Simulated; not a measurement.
# Simulated STM of Pt(100)-(2x1)-Ag, hollow site, part 3 of 3

Aim: Tersoff-Hamann images and vacuum spectra of Pt(100)-(2x1)-Ag, hollow site.

Plane-wave DFT, PBE, built-in PAW (the session's first sound run).

So far, work function, upper face (eV): step 2 (relaxing the slab, PBE) 4.24; step 3 (band densities for the images, PBE) 4.23; step 4 (another functional: hamiltonian.xc = "rpbe") 4.05.

## Step 5: Another functional: hamiltonian.xc = "r2scan"

This step: plane-wave DFT, r2SCAN, built-in PAW; Tersoff-Hamann images, but for the change named below.

The geometry is kept and the functional is r2SCAN; other changes against the main runs: but for the change named below files and cutoff 420 → 500.

input.yaml reads:

```yaml
crystal:
  lattice:
    - [5.5437171645, 0.0, 0.0]
    - [0.0, 2.7718585823, 0.0]
    - [0.0, 0.0, 24.9705367732]
  atoms:
    - { symbol: Pt, position: [0.25, 0.5, 0.3404011727] }
    - { symbol: Pt, position: [0.75, 0.5, 0.3404011727] }
    - { symbol: Pt, position: [0.0, 0.0, 0.4188936784] }
    - { symbol: Pt, position: [0.5, 0.0, 0.4188936784] }
    - { symbol: Pt, position: [0.25, 0.5, 0.4997151969] }
    - { symbol: Pt, position: [0.75, 0.5, 0.499979946] }
    - { symbol: Pt, position: [-0.0068006073, 0.0, 0.580026127] }
    - { symbol: Pt, position: [0.5068006073, 0.0, 0.580026127] }
    - { symbol: Ag, position: [0.25, 0.5, 0.659837343] }
kpoints:
  mp_grid: { grid: [12, 22, 1] }
hamiltonian:
  xc: r2scan
scf:
  occupations: { method: fermi_dirac, width: 0.05 }
  convergence: { dr2_threshold: 1.0e-09 }
  n_extra_bands: 20
efield:
  axis: 3
  dipole_correction: true
  ramp_position: 0.97
  ramp_width: 0.06
output:
  band_densities: [{ e_range: [-1.0, 0] }, { e_range: [0, 1.0] }]
  write_potential: true
  write_density: true
  volumetric_format: npy
```

Command:

```
$ dft run input.yaml --threads 4 --pin off --max-ram 6144MiB --backend cpu --events-out ev --progress --plain --runs-dir out
```

Numbers of over 12 decimals in the logs are rounded to 6 here.

What it wrote:

```text
[...]
Crystal: 9 atoms, lattice volume = 383.707 Å³
Basis set: ecut = 500 eV, 9673 PW (Γ), exchange–correlation on 180×96×768 points (64 copies of the dense FFT grid, shifted against one another)
Bands: 102, of which v1, the nominal top of the filled ones, is band 82 counted from 1 (81 counted from 0)
Symmetry: 4 space group operations
[...]
k-points: 84 of 264
[...]
SCF iter   1: F=—  HF=-107894.731177 eV  |F-HF|=—  |Δ(HF+E_count)|=         —  Δρ=1.27e-2  dr2=3.41e0  dr2_τ=1.27e-1  ethr=1.77e-3  p=0.104 e·Å  D=4.90e-2 V/Å  ΔV_dip=-1.22 eV  dr2_dipole=9.12e-1  V_vac-E_F(+/−)=4.34/5.56 eV  ⟨swp⟩=7.8  Hψ=35853  notcnv=0  defer=590
[...]
SCF iter  19: F=-107894.725100 eV  HF=-107894.725100 eV  |F-HF|=8.73e-11  |Δ(HF+E_count)|=  1.75e-10  Δρ=1.25e-7  dr2=2.59e-10  dr2_τ=8.02e-12  ethr=1.00e-12  p=0.135 e·Å  D=6.36e-2 V/Å  ΔV_dip=-1.59 eV  dr2_dipole=1.77e-13  V_vac-E_F(+/−)=4.15/5.74 eV  ⟨swp⟩=4.9  Hψ=22181  notcnv=0
SCF 1 converged in 19 iterations: F = -107894.725100 eV  dr2 = 2.59e-10
[...]
SCF converged after 19 iterations
an eigenvalue changed by more than its tolerance at an iteration that met the thresholds in force, so the SCF went on 2 times, its first undamped step at iteration 15: the last check found none over its tolerance
Free energy (F): -107894.725100 eV
[...]
Internal energy: -107894.607623 eV  (E = F + TS)
E sigma→0 (E₀):  -107894.666361 eV
Entropy (-TS):   -0.117477 eV (-13.053 meV/atom)
Fermi energy:    4.780084 eV
Dipole field:    D = 0.063630 V/Å  (p = 0.134928 e·Å, saw-weighted, corrected)
Work function:   Φ+ = 4.1476 eV   Φ− = 5.7365 eV
[...]
--- Band table (eV; the first three rows and the last of 84) ---
  k-point 0: bands = [... 78 lower, 4.0912, 4.5966, 4.6566, 4.6813, 4.8463, 5.0152, 5.0247, 5.8632, ... 16 higher]
  k-point 1: bands = [... 78 lower, 4.3104, 4.4345, 4.5649, 4.5881, 4.8088, 4.8764, 5.0404, 6.0686, ... 16 higher]
  k-point 2: bands = [... 78 lower, 4.3310, 4.4546, 4.4826, 4.5500, 4.7226, 4.9202, 5.0750, 6.4527, ... 16 higher]
  k-point 83: bands = [... 78 lower, 4.8859, 4.9108, 4.9360, 7.5332, 7.5567, 7.5896, 7.6329, 8.1339, ... 16 higher]
--- Band densities, each state counted as filled ---
  window                                       electrons  max residual (eV)  cut levels
  e_range: [-1, 0]                             13.780303             2.5e-6           0
  e_range: [0, 1]                               6.409091             4.6e-4           0
```

Elapsed: 1.9 min, on 4 threads of AMD EPYC 9R45 (Zen 5), shared host; peak memory 4.9 GiB; 7.6 min of CPU time.

This step gave:

```
energy at zero smearing        : -107894.6664 eV
work function, upper face      : 4.148 eV
work function, lower face      : 5.736 eV
dipole along the normal        : 0.1349 e·Å
decay constant at -1 V         : 1.173 Å⁻¹
decay constant at +1 V         : 1.032 Å⁻¹
step between the vacuum levels : -1.589 eV
```

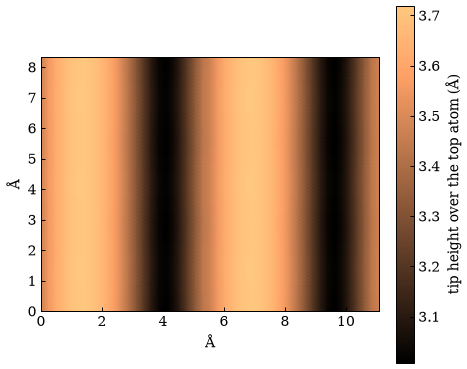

Tip height over the top atom over a1 and a2. Constant current at the density 3.503e-05 e/Å^3, sample bias -1 V. The cell is repeated, with its origin at the lower left corner.

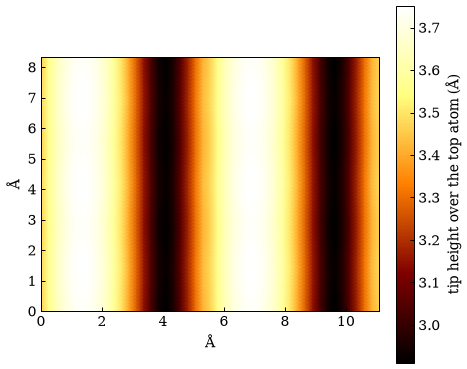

Tip height over the top atom over a1 and a2. Constant current at the density 1.259e-04 e/Å^3, sample bias +1 V. The cell is repeated, with its origin at the lower left corner.

The work function comes to 4.15 eV, -0.09 eV from the first level.

## Step 6: Varying the input

This step: plane-wave DFT, PBE, built-in PAW; Tersoff-Hamann images.

A run with a changed input: it repeats the earlier run that gave the images with kpoints.mp_grid.grid from [12, 22, 1] to [3, 6, 1]; its output block differs too.

Changes to input.yaml since step 5:

```diff
@@ -16,5 +16,5 @@
 kpoints:
-  mp_grid: { grid: [12, 22, 1] }
+  mp_grid: { grid: [3, 6, 1] }
 hamiltonian:
-  xc: r2scan
+  xc: pbe
 scf:
```

What it wrote:

```text
[...]
Crystal: 9 atoms, lattice volume = 383.707 Å³
Basis set: ecut = 420 eV, 7561 PW (Γ)
Bands: 102, of which v1, the nominal top of the filled ones, is band 82 counted from 1 (81 counted from 0)
Symmetry: 4 space group operations
[...]
k-points: 8 of 18
[...]
SCF iter   1: F=—  HF=-107771.778036 eV  |F-HF|=—  |Δ(HF+E_count)|=         —  Δρ=1.16e-2  dr2=4.17e0  ethr=1.77e-3  p=0.104 e·Å  D=4.90e-2 V/Å  ΔV_dip=-1.22 eV  dr2_dipole=6.83e-1  V_vac-E_F(+/−)=3.92/5.15 eV  ⟨swp⟩=7.9  Hψ=3332  notcnv=0  defer=53
[...]
SCF iter  15: F=-107771.688499 eV  HF=-107771.688499 eV  |F-HF|=1.89e-10  |Δ(HF+E_count)|=   1.09e-9  Δρ=2.77e-7  dr2=6.15e-10  ethr=1.00e-12  p=0.122 e·Å  D=5.76e-2 V/Å  ΔV_dip=-1.44 eV  dr2_dipole=2.99e-12  V_vac-E_F(+/−)=4.12/5.56 eV  ⟨swp⟩=15.1  Hψ=3035  notcnv=0
SCF 1 converged in 15 iterations: F = -107771.688499 eV  dr2 = 6.15e-10
[...]
SCF converged after 15 iterations
Free energy (F): -107771.688499 eV
[...]
Internal energy: -107771.525202 eV  (E = F + TS)
E sigma→0 (E₀):  -107771.606851 eV
Entropy (-TS):   -0.163297 eV (-18.144 meV/atom)
Fermi energy:    4.939271 eV
Dipole field:    D = 0.057549 V/Å  (p = 0.122034 e·Å, saw-weighted, corrected)
Work function:   Φ+ = 4.1183 eV   Φ− = 5.5554 eV
[...]
--- Band table (eV; the first three rows and the last of 8) ---
  k-point 0: bands = [... 78 lower, 4.2873, 4.7968, 4.8622, 4.9150, 5.0879, 5.1525, 5.1638, 5.8561, ... 16 higher]
  k-point 1: bands = [... 78 lower, 4.4754, 4.4914, 4.8933, 4.9317, 4.9613, 5.2213, 5.5106, 7.1647, ... 16 higher]
  k-point 2: bands = [... 78 lower, 4.7312, 4.8515, 4.9917, 5.0400, 5.1618, 5.2103, 6.9662, 7.9350, ... 16 higher]
  k-point 7: bands = [... 78 lower, 4.9640, 5.1550, 5.1944, 7.1554, 7.2812, 7.5989, 7.6159, 7.7592, ... 16 higher]
--- Band densities, each state counted as filled ---
  window                                       electrons  max residual (eV)  cut levels
  e_range: [-1, 0]                             14.000000             4.0e-6           0
  e_range: [0, 1]                               6.333333             8.0e-5           0
```

Wall time 4.2 s (4 threads); peak memory 1.2 GiB; 15 s of CPU time.

```csv
quantity,this run,earlier run,difference
"work function, upper face (eV)",4.118,4.234,-0.12
"work function, lower face (eV)",5.555,5.664,-0.11
dipole along the normal (e·Å),0.1220,0.1214,6.6e-4
decay constant at -1 V (Å⁻¹),1.174,1.161,0.013
"corrugation at -1 V, setpoint from 3.5 Å (Å)",0.6920,0.7781,-0.086
decay constant at +1 V (Å⁻¹),0.9850,1.020,-0.035
"corrugation at +1 V, setpoint from 3.5 Å (Å)",0.8079,0.9588,-0.15
```

What moves beyond 0.01 in its unit (for the dipole 0.5 % and 5e-5 e·Å, for corrugations under 0.1 Å a tenth of their size): corrugation at +1 V, setpoint from 3.5 Å (-0.151 Å), work function, upper face (-0.116 eV), work function, lower face (-0.108 eV), corrugation at -1 V, setpoint from 3.5 Å (-0.0861 Å) and decay constant at +1 V (-0.035 Å⁻¹), among others.

The change shows in the results, which are not taken further.

## Step 7: The same run with other settings: basis.xc_grid = 2

Another changed input: it repeats the earlier run that gave the images with basis.xc_grid to 2; its output block differs too.

Changes to input.yaml since step 6:

```diff
@@ -16,3 +16,3 @@
 kpoints:
-  mp_grid: { grid: [3, 6, 1] }
+  mp_grid: { grid: [12, 22, 1] }
 hamiltonian:
@@ -33 +33,3 @@
   volumetric_format: npy
+basis:
+  xc_grid: 2
```

What it wrote:

```text
[...]
Crystal: 9 atoms, lattice volume = 383.707 Å³
Basis set: ecut = 420 eV, 7561 PW (Γ), exchange–correlation on 80×40×360 points (8 copies of the dense FFT grid, shifted against one another)
Bands: 102, of which v1, the nominal top of the filled ones, is band 82 counted from 1 (81 counted from 0)
Symmetry: 4 space group operations
[...]
k-points: 84 of 264
[...]
SCF iter   1: F=—  HF=-107771.674685 eV  |F-HF|=—  |Δ(HF+E_count)|=         —  Δρ=1.04e-2  dr2=4.04e0  ethr=1.77e-3  p=0.104 e·Å  D=4.90e-2 V/Å  ΔV_dip=-1.22 eV  dr2_dipole=6.38e-1  V_vac-E_F(+/−)=3.91/5.14 eV  ⟨swp⟩=7.8  Hψ=35837  notcnv=0  defer=568
[...]
SCF iter  15: F=-107771.581171 eV  HF=-107771.581171 eV  |F-HF|=1.11e-9  |Δ(HF+E_count)|=   3.36e-9  Δρ=1.15e-7  dr2=1.28e-10  ethr=1.00e-12  p=0.121 e·Å  D=5.72e-2 V/Å  ΔV_dip=-1.43 eV  dr2_dipole=9.78e-13  V_vac-E_F(+/−)=4.23/5.66 eV  ⟨swp⟩=3.2  Hψ=20109  notcnv=0
SCF 1 converged in 15 iterations: F = -107771.581171 eV  dr2 = 1.28e-10
[...]
SCF converged after 15 iterations
[...]
Free energy (F): -107771.581171 eV
[...]
Internal energy: -107771.451982 eV  (E = F + TS)
E sigma→0 (E₀):  -107771.516576 eV
Entropy (-TS):   -0.129189 eV (-14.354 meV/atom)
Fermi energy:    4.873644 eV
Dipole field:    D = 0.057240 V/Å  (p = 0.121377 e·Å, saw-weighted, corrected)
Work function:   Φ+ = 4.2346 eV   Φ− = 5.6639 eV
[...]
--- Band table (eV; the first three rows and the last of 84) ---
  k-point 0: bands = [... 78 lower, 4.2159, 4.7225, 4.7972, 4.8142, 5.0009, 5.0938, 5.1040, 5.7868, ... 16 higher]
  k-point 1: bands = [... 78 lower, 4.4096, 4.5512, 4.6810, 4.7470, 4.9453, 4.9630, 5.1247, 6.0322, ... 16 higher]
  k-point 2: bands = [... 78 lower, 4.4733, 4.5994, 4.6118, 4.6613, 4.8737, 4.9712, 5.1638, 6.4131, ... 16 higher]
  k-point 83: bands = [... 78 lower, 4.9783, 4.9981, 5.0231, 7.4513, 7.4769, 7.5040, 7.5499, 8.0202, ... 16 higher]
--- Band densities, each state counted as filled ---
  window                                       electrons  max residual (eV)  cut levels
  e_range: [-1, 0]                             14.333333             2.5e-6           0
  e_range: [0, 1]                               6.818182             4.4e-4           0
```

It took 46 s on 4 threads; peak memory 3.4 GiB.

Numbers from this step:

```yaml
energy_at_zero_smearing: -107771.5166 eV
work_function_upper_face: 4.235 eV
work_function_lower_face: 5.664 eV
dipole_along_the_normal: 0.1214 e·Å
decay_constant_at_minus_1_v: 1.160 Å⁻¹
decay_constant_at_plus_1_v: 1.019 Å⁻¹
step_between_the_vacuum_levels: -1.429 eV
```

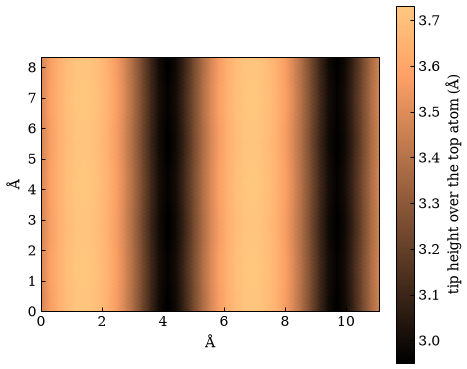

Tip height over the top atom over a1 and a2. Constant current at the density 4.070e-05 e/Å^3, sample bias -1 V. The cell is repeated, with its origin at the lower left corner.

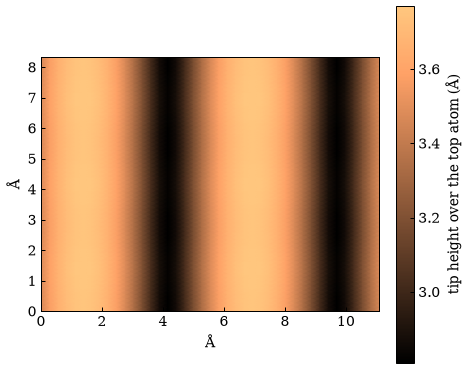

Tip height over the top atom over a1 and a2. Constant current at the density 1.496e-04 e/Å^3, sample bias +1 V. The cell is repeated, with its origin at the lower left corner.

```csv
quantity,this run,earlier run,difference
"work function, upper face (eV)",4.235,4.234,7.2e-5
"work function, lower face (eV)",5.664,5.664,5.7e-5
dipole along the normal (e·Å),0.1214,0.1214,-1.2e-6
decay constant at -1 V (Å⁻¹),1.160,1.161,-0.0011
"corrugation at -1 V, setpoint from 3.5 Å (Å)",0.7802,0.7781,0.0021
decay constant at +1 V (Å⁻¹),1.019,1.020,-0.0012
"corrugation at +1 V, setpoint from 3.5 Å (Å)",0.9613,0.9588,0.0025
```

Nothing in the table moves by 0.01 in its unit (for the dipole 0.5 % and 5e-5 e·Å). The run took 15 SCF cycles against 14.

## Step 8: Outcome

- work function: 4.23 eV
- filled states, sample bias -0.3 V, setpoint the mean density at 3.5 Å: corrugation 0.81 Å, highest over Ag
- filled states, sample bias -1 V, setpoint the mean density at 3.5 Å: corrugation 0.78 Å, highest over Ag
- filled states, sample bias -2 V, setpoint the mean density at 3.5 Å: corrugation 0.79 Å, highest over Ag
- empty states, sample bias +0.3 V, setpoint the mean density at 3.5 Å: corrugation 0.83 Å, highest over Ag
- empty states, sample bias +1 V, setpoint the mean density at 3.5 Å: corrugation 0.96 Å, highest over Ag
- empty states, sample bias +2 V, setpoint the mean density at 3.5 Å: corrugation 1.0 Å, highest over Ag

What this shows: The bright spots lie over Ag in the filled states and over Ag in the empty states, with corrugations from 0.78 to 1.0 Å. Between 3 and 5 Å the density falls as exp(−2κz) with κ from 0.91 to 1.20 Å⁻¹, so the current drops by a factor of 6.2 to 11 per ångström. The Tersoff-Hamann model takes an s-wave tip and leaves out forces between tip and sample. The in-plane cell was held at the value typed in, not relaxed. Spin-orbit coupling is left out, which matters for the bands of elements this heavy.

[Logs are printed without paths, hosts, clocks, repeated set-up lines and the standing remarks that a program may print on its own settings, such as how far it seeks lower states.]

[Hosts, paths, dates, database ids (printed as entryN), source tags and the programs' standing remarks are cut or masked in the printed files.]
